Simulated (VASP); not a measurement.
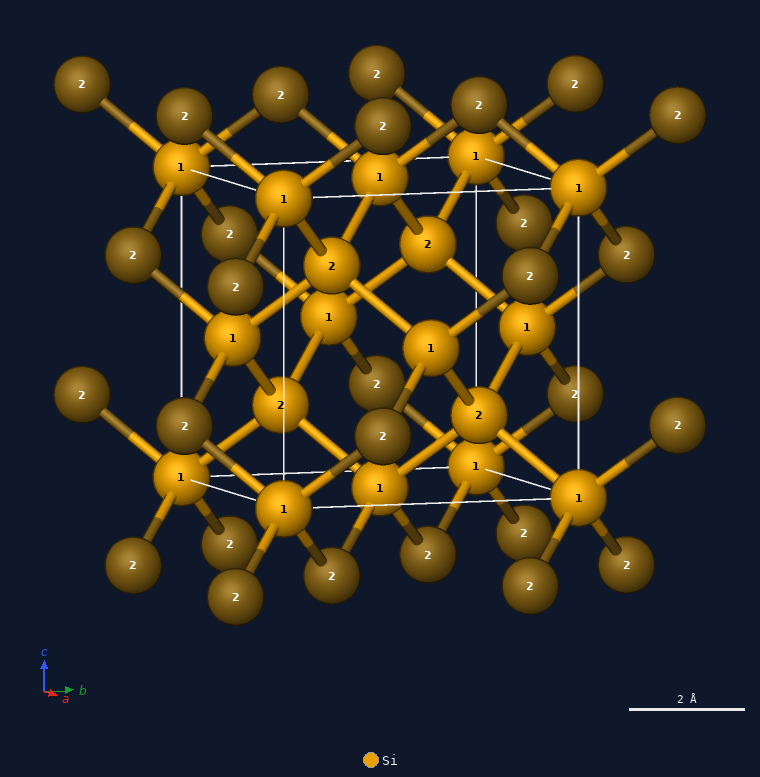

The structure as given in the input (ball-and-stick view of the cell 4 times as large as that of the calculation, set on its symmetry axes, seen slightly off an axis; neighbours outside the cell are drawn fainter; atoms are numbered from 1 in the order of the input). Near neighbours in the crystal (not all of them lie inside the picture): Si has 4 Si at 2.37 Å.

**Si: potential calculation**

Si (Fd-3m, 2 atoms in the cell), computed with Kohn-Sham DFT of a periodic cell, PBE, VASP PAW PBE potentials, recommended, no spin polarisation (VASP 6.6.1).

The structure was built on a prototype by a generator; it need not be a known phase.

### INCAR
```
PREC = Accurate ; ENCUT = 230
EDIFF = 1E-6 ; ISMEAR = 0
SIGMA = 0.02 ; LREAL = False
LASPH = True ; NELM = 100
ALGO = Normal ; ISIF = 2
LWAVE = False ; LCHARG = True
GGA = PE ; LVHAR = True
```

### KPOINTS
```
Automatic mesh
0
Gamma
  10 10 10
```

### POSCAR
```
Si                                      
1.0
    0.0000000000      2.7324055570      2.7324055570
    2.7324055570      0.0000000000      2.7324055570
    2.7324055570      2.7324055570     -0.0000000000
  Si            
     2
Direct
     0.0000000000000000    0.0000000000000000    0.0000000000000000
     0.2500000000000000    0.2500000000000000    0.2500000000000000
```

Launch command:
```bash
cat potpaw_PBE.64/Si/POTCAR > POTCAR
mpirun -np 1 vasp_std > vasp.out
```

### OSZICAR
```
N       E                     dE             d eps       ncg     rms          rms(c)
DAV:   1    -0.336314205744E+00   -0.33631E+00   -0.21372E+03   776   0.407E+02
DAV:   2    -0.108729465271E+02   -0.10537E+02   -0.98995E+01  1144   0.571E+01
DAV:   3    -0.109882423039E+02   -0.11530E+00   -0.11530E+00   928   0.766E+00
DAV:   4    -0.109885452689E+02   -0.30296E-03   -0.30296E-03  1232   0.429E-01
DAV:   5    -0.109885454665E+02   -0.19762E-06   -0.19762E-06   928   0.816E-03    0.547E+00
DAV:   6    -0.108725153641E+02    0.11603E+00   -0.74977E-02   896   0.142E+00    0.335E+00
DAV:   7    -0.108192039914E+02    0.53311E-01   -0.14513E-01   952   0.211E+00    0.176E-01
DAV:   8    -0.108201898210E+02   -0.98583E-03   -0.34143E-03   784   0.424E-01    0.707E-02
DAV:   9    -0.108204032438E+02   -0.21342E-03   -0.21419E-04  1136   0.110E-01    0.577E-02
DAV:  10    -0.108204265897E+02   -0.23346E-04   -0.25943E-05   824   0.379E-02    0.865E-03
DAV:  11    -0.108204263274E+02    0.26231E-06   -0.59610E-07  1040   0.505E-03
   1 F= -.10820426E+02 E0= -.10820426E+02  d E =-.136466E-15
```

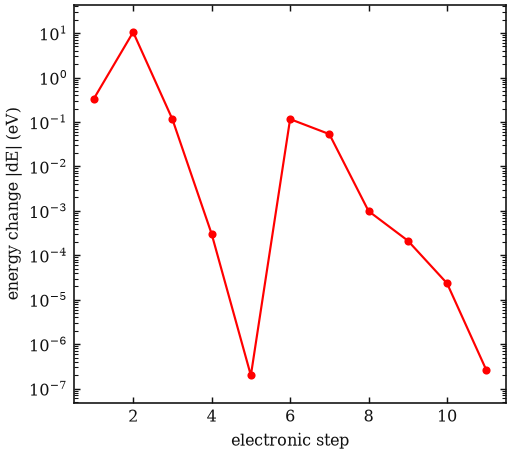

Convergence of the self-consistent field: energy change |dE| against the electronic step. It takes 11 electronic steps. The density is held fixed in the first few steps, and dE rises again when its update begins.

### Parts of OUTCAR
```
PREC = Accurate
   ENCUT = 230
   EDIFF = 1E-6
   ISMEAR = 0
   LREAL = False
   LASPH = True
   NELM = 100
   ISIF = 2
   GGA = PE

 ion  position               nearest neighbor table
   1  0.000  0.000  0.000-   2 2.37   2 2.37   2 2.37   2 2.37
   2  0.250  0.250  0.250-   1 2.37   1 2.37   1 2.37   1 2.37

  LATTYP: Found a face centered cubic cell.
 ALAT       =     5.4648111140

  Lattice vectors:

 A1 = (   0.0000000000,   2.7324055570,   2.7324055570)
 A2 = (   2.7324055570,   0.0000000000,   2.7324055570)
 A3 = (   2.7324055570,   2.7324055570,   0.0000000000)

Analysis of symmetry for initial positions (statically):
=====================================================================
 Subroutine PRICEL returns:
 Original cell was already a primitive cell.

 Routine SETGRP: Setting up the symmetry group for a
 face centered cubic supercell.

 Subroutine GETGRP returns: Found 48 space group operations
 (whereof 24 operations were pure point group operations)
 out of a pool of 48 trial point group operations.

The static configuration has the point symmetry T_d .
 The point group associated with its full space group is O_h .

Analysis of symmetry for dynamics (positions and initial velocities):
=====================================================================
 Subroutine PRICEL returns:
 Original cell was already a primitive cell.

 Routine SETGRP: Setting up the symmetry group for a
 face centered cubic supercell.

 Subroutine GETGRP returns: Found 48 space group operations
 (whereof 24 operations were pure point group operations)
 out of a pool of 48 trial point group operations.

The dynamic configuration has the point symmetry T_d .
 The point group associated with its full space group is O_h .

 Subroutine INISYM returns: Found 48 space group operations
 (whereof 24 operations are pure point group operations),
 and found     1 'primitive' translations

----------------------------------------------------------------------------------------

                                     Primitive cell

  volume of cell :      40.8005

  direct lattice vectors                    reciprocal lattice vectors
     0.000000000  2.732405557  2.732405557    -0.182988941  0.182988941  0.182988941
     2.732405557  0.000000000  2.732405557     0.182988941 -0.182988941  0.182988941
     2.732405557  2.732405557  0.000000000     0.182988941  0.182988941 -0.182988941

  length of vectors
     3.864204997  3.864204997  3.864204997     0.316946144  0.316946144  0.316946144

  position of ions in fractional coordinates (direct lattice)
     0.000000000  0.000000000  0.000000000
     0.250000000  0.250000000  0.250000000

  ion indices of the primitive-cell ions
   primitive index   ion index
                 1           1
                 2           2

----------------------------------------------------------------------------------------

 KPOINTS: Automatic mesh

Automatic generation of k-mesh.
 Grid dimensions read from file:
 generate k-points for:   10   10   10

 Generating k-lattice:

  Cartesian coordinates                     Fractional coordinates (reciprocal lattice)
    -0.018298894  0.018298894  0.018298894     0.100000000  0.000000000  0.000000000
     0.018298894 -0.018298894  0.018298894     0.000000000  0.100000000  0.000000000
     0.018298894  0.018298894 -0.018298894     0.000000000  0.000000000  0.100000000

  Length of vectors
     0.031694614  0.031694614  0.031694614

  Shift w.r.t. Gamma in fractional coordinates (k-lattice)
     0.000000000  0.000000000  0.000000000

 Subroutine IBZKPT returns following result:
 ===========================================

 Found     47 irreducible k-points:

 Following reciprocal coordinates:
            Coordinates               Weight
  0.000000  0.000000  0.000000      1.000000
  0.100000  0.000000  0.000000      8.000000
  0.200000  0.000000  0.000000      8.000000
  0.300000  0.000000  0.000000      8.000000
  0.400000  0.000000  0.000000      8.000000
  0.500000  0.000000  0.000000      4.000000
  0.100000  0.100000  0.000000      6.000000
  0.200000  0.100000  0.000000     24.000000
  0.300000  0.100000  0.000000     24.000000
  0.400000  0.100000  0.000000     24.000000
  0.500000  0.100000  0.000000     24.000000
 -0.400000  0.100000  0.000000     24.000000
 -0.300000  0.100000  0.000000     24.000000
 -0.200000  0.100000  0.000000     24.000000
 -0.100000  0.100000  0.000000     12.000000
  0.200000  0.200000  0.000000      6.000000
  0.300000  0.200000  0.000000     24.000000
  0.400000  0.200000  0.000000     24.000000
  0.500000  0.200000  0.000000     24.000000
 -0.400000  0.200000  0.000000     24.000000
 -0.300000  0.200000  0.000000     24.000000
 -0.200000  0.200000  0.000000     12.000000
  0.300000  0.300000  0.000000      6.000000
  0.400000  0.300000  0.000000     24.000000
 [... further k-points ...]
   k-points           NKPTS =     47   k-points in BZ     NKDIM =     47   number of bands    NBANDS=      8
   number of dos      NEDOS =    301   number of ions     NIONS =      2
   total plane-waves  NPLWV =   8000
   dimension x,y,z NGX =    20 NGY =   20 NGZ =   20
   dimension x,y,z NGXF=    40 NGYF=   40 NGZF=   40
   ions per type =               2
   NGX,Y,Z   is equivalent  to a cutoff of   8.60,  8.60,  8.60 a.u.
   NGXF,Y,Z  is equivalent  to a cutoff of  17.21, 17.21, 17.21 a.u.
 SYSTEM =  unknown system
   PREC   = accura    normal or accurate (medium, high low for compatibility)
   ISTART =      0    job   : 0-new  1-cont  2-samecut
   ICHARG =      2    charge: 1-file 2-atom 10-const
   ISPIN  =      1    spin polarized calculation?
   LNONCOLLINEAR =      F non collinear calculations
   LSORBIT =      F    spin-orbit coupling
   LASPH  =      T    aspherical Exc in radial PAW
   ENCUT  =  230.0 eV  16.90 Ry    4.11 a.u.   4.78  4.78  4.78*2*pi/ulx,y,z
   NELM   =    100;   NELMIN=  2; NELMDL= -5     # of ELM steps
   EDIFF  = 0.1E-05   stopping-criterion for ELM
   LREAL  =      F    real-space projection
   EDIFFG = 0.1E-04   stopping-criterion for IOM
   NSW    =      0    number of steps for IOM
   IBRION =     -1    ionic relax: 0-MD 1-quasi-New 2-CG
   NFREE  =      0    steps in history (QN), initial steepest desc. (CG)
   ISIF   =      2    stress and relaxation
   ISYM   =      2    0-nonsym 1-usesym 2-fastsym
   POTIM  = 0.5000    time-step for ionic-motion
   TEBEG  =    0.0;   TEEND  =   0.0 temperature during run
   PSTRESS=    0.0 pullay stress
   NELECT =       8.0000    total number of electrons
   NUPDOWN=      -1.0000    fix difference up-down
   EMIN   =  10.00;   EMAX   =-10.00  energy-range for DOS
   EFERMI =   0.00;   METHOD = LEGACY
   ISMEAR =     0;   SIGMA  =   0.02  broadening in eV -4-tet -1-fermi 0-gaus
   EFERMI_NEDOS =   21; number of points for ismear=-14 and -15
   IALGO  =     38    algorithm
   IMIX   =      4    mixing-type and parameters
     AMIX     =   0.40;   BMIX     =  1.00
     AMIX_MAG =   1.60;   BMIX_MAG =  1.00
  volume/ion in A,a.u.               =      20.40       137.67
  Fermi-wavevector in a.u.,A,eV,Ry     =   0.951078  1.797278 12.307153  0.904550
  Thomas-Fermi vector in A             =   2.079515
   LORBIT       =      0    0 simple, 1 ext, 2 COOP (PROOUT), +10 PAW based schemes
   GGA     = PE    functional components
   LHFCALC =     F    Hartree Fock is set to
   AEXX    =    0.0000 exact exchange contribution
   IVDW    =     0    specifies the selected vdW correction
   LEPSILON=     F    determine dielectric tensor
   LRPA    =     F    only Hartree local field effects (RPA)
 non-spin polarized calculation
 Gauss-broadening in eV      SIGMA  =   0.02
  energy-cutoff  :      230.00
  volume of cell :       40.80
 maximum number of plane-waves:       332
   NGX =  9   NGY =  9   NGZ =  9

 number of electron       8.0000001 magnetization

 Free energy of the ion-electron system (eV)
  ---------------------------------------------------
  ext. energy  EPLUGINS =         0.00000000
  ---------------------------------------------------
  free energy    TOTEN  =       -10.82042633 eV

  energy without entropy =      -10.82042633  energy(sigma->0) =      -10.82042633

 E-fermi :   5.7533     XC(G=0):  -9.3369     alpha+bet :-11.7570

 val. band max:        5.6508743819   @ k =   0.0000   0.0000   0.0000
 cond. band min:       6.2702768019   @ k =   0.4000   0.4000   0.0000
 fundamental gap:      0.6194024200
 Fermi energy:         5.7533178420

 k-point     1 :       0.0000    0.0000    0.0000
  band No.  band energies     occupation
      1      -6.1922      2.00000
      2       5.6509      2.00000
      3       5.6509      2.00000
      4       5.6509      2.00000
      5       8.2094      0.00000
      6       8.2094      0.00000
      7       8.2094      0.00000
      8       8.7952      0.00000

 k-point     2 :       0.1000    0.0000    0.0000
  band No.  band energies     occupation
      1      -6.0634      2.00000
      2       4.5041      2.00000
      3       5.4556      2.00000
      4       5.4556      2.00000
      5       8.1793      0.00000
      6       8.4971      0.00000
      7       8.4971      0.00000
      8       9.7663      0.00000

 k-point     3 :       0.2000    0.0000    0.0000
  band No.  band energies     occupation
      1      -5.6832      2.00000
      2       2.6593      2.00000
      3       5.0792      2.00000
      4       5.0792      2.00000
      5       7.8119      0.00000
      6       9.0043      0.00000
      7       9.0043      0.00000
      8      11.5456      0.00000

 k-point     4 :       0.3000    0.0000    0.0000
  band No.  band energies     occupation
      1      -5.0785      2.00000
      2       0.8955      2.00000
      3       4.7473      2.00000
      4       4.7473      2.00000
      5       7.4483      0.00000
      6       9.1914      0.00000
      7       9.1914      0.00000
      8      13.1627      0.00000

 k-point     5 :       0.4000    0.0000    0.0000
  band No.  band energies     occupation
      1      -4.3465      2.00000
      2      -0.5570      2.00000
      3       4.5347      2.00000
      4       4.5347      2.00000
      5       7.2089      0.00000
      6       9.0883      0.00000
      7       9.0883      0.00000
      8      13.4579      0.00000

 [... the levels of 18 k-points are left out ...]

 k-point    24 :       0.4000    0.3000    0.0000
  band No.  band energies     occupation
      1      -4.0651      2.00000
      2       0.2447      2.00000
      3       2.8422      2.00000
      4       3.2525      2.00000
      5       6.7309      0.00000
      6       7.9256      0.00000
      7      12.5429      0.00000
      8      12.6898      0.00000

 [... further k-points ...]

------------------------ aborting loop because EDIFF is reached ----------------------------------------

  FORCE on cell =-STRESS in cart. coord.  units (eV):
  Direction    XX          YY          ZZ          XY          YZ          ZX
  --------------------------------------------------------------------------------------
  -------------------------------------------------------------------------------------
  Total        0.0030754      0.0030754      0.0030754      0.0000000     -0.0000000      0.0000000
  in kB        0.1207649      0.1207649      0.1207649      0.0000000     -0.0000000      0.0000000
  external PRESSURE =       0.1207649 kB  Pullay stress =       0.0000000 kB

 VOLUME and BASIS-vectors are now :
 -----------------------------------------------------------------------------
  energy-cutoff  :      230.00
  volume of cell :       40.80
      direct lattice vectors                 reciprocal lattice vectors
     0.000000000  2.732405557  2.732405557    -0.182988941  0.182988941  0.182988941
     2.732405557  0.000000000  2.732405557     0.182988941 -0.182988941  0.182988941
     2.732405557  2.732405557  0.000000000     0.182988941  0.182988941 -0.182988941

 POSITION                                       TOTAL-FORCE (eV/Angst)
 -----------------------------------------------------------------------------------
      0.00000      0.00000      0.00000        -0.000000     -0.000000      0.000000
      1.36620      1.36620      1.36620         0.000000      0.000000     -0.000000
 -----------------------------------------------------------------------------------
    total drift:                                0.000000      0.000000      0.000000

  FREE ENERGIE OF THE ION-ELECTRON SYSTEM (eV)
  ---------------------------------------------------
  free  energy   TOTEN  =       -10.8204263274 eV

  energy  without entropy=      -10.8204263274  energy(sigma->0) =      -10.82042633
```

### CONTCAR
```
Si
   1.00000000000000
     0.0000000000000000    2.7324055569999999    2.7324055569999999
     2.7324055569999999    0.0000000000000000    2.7324055569999999
     2.7324055569999999    2.7324055569999999    0.0000000000000000
  Si
     2
Direct
     0.0000000000000000    0.0000000000000000    0.0000000000000000
     0.2500000000000000    0.2500000000000000    0.2500000000000000

  0.00000000E+00  0.00000000E+00  0.00000000E+00
  0.00000000E+00  0.00000000E+00  0.00000000E+00
```

### Key numbers

- outcome: converged
- space group (tolerance 0.01 Å): Fd-3m (227)
- electrons treated: 8
- free energy: −10.8204 eV
- Fermi energy of the self-consistent step: 5.753 eV
- gap on the k-point mesh: 0.62 eV
- pressure: 0.01 GPa
- largest force (length of the vector): under 0.001 eV/Å
- hardware: 1 thread of Intel Xeon (Granite Rapids), 176 GiB of memory available, shared host
- wall time: 2.4 s
- peak memory: 0.11 GiB
